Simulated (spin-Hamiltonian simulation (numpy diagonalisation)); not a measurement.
# Simulated EPR of Gd³⁺

This powder spectrum is simulated, not measured: a spin Hamiltonian for Gd³⁺ with chosen parameters was diagonalised for many field directions at 9.8 GHz.

Parameters: spin S = 7/2; g = 1.9906; D = −68.2 MHz; E = −2.75 MHz; A(¹⁵⁷Gd) = 12.6 MHz; line width 1.5 mT from peak to peak.

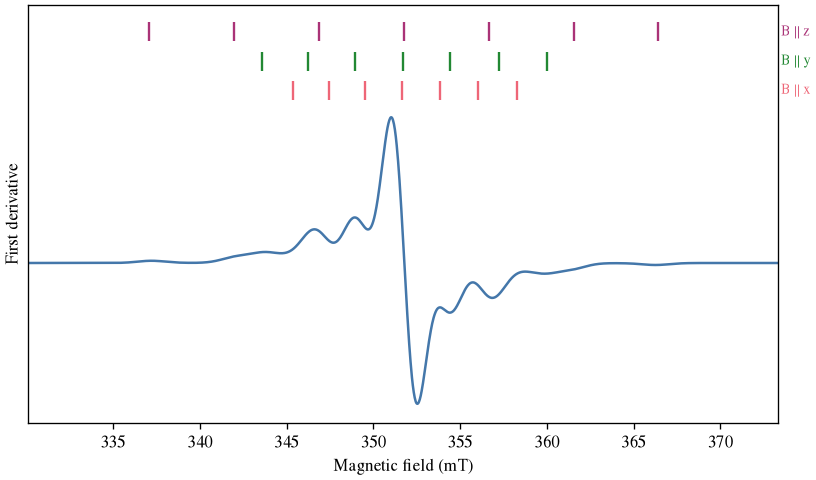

The marks above the curve show where single crystallites absorb with the field along the named axis, hyperfine splitting left out. Zero-field splitting gives seven transitions instead of one. With the field along z they lie 337.1 to 366.4 mT, 4.9 mT apart; for this axis the step is 2|D|/(g μ_B), so |D| = 68.2 MHz.
